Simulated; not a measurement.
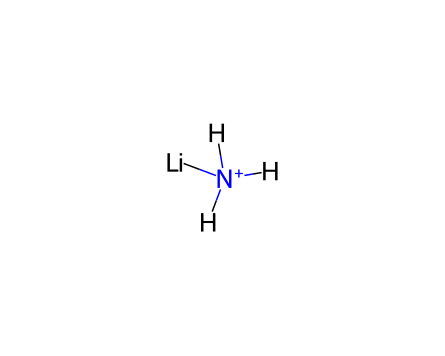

Simulated data, not a measurement (program: the program).

Charge +1, singlet.

**Write the SMILES.**

[Li][NH3+]

**What is the molecular formula?**

H3LiN, charge +1.

**An optimisation with PBE0-D4/def2-TZVP gave a structure of which point group?**

C3v.

Timing: the PBE0-D4/def2-TZVP relaxation behind this (5 atoms in its input) needed 2.4 s (wall time) on 2 threads of Arm Neoverse V2. The host was shared, so the time is rough. The program was a development build.
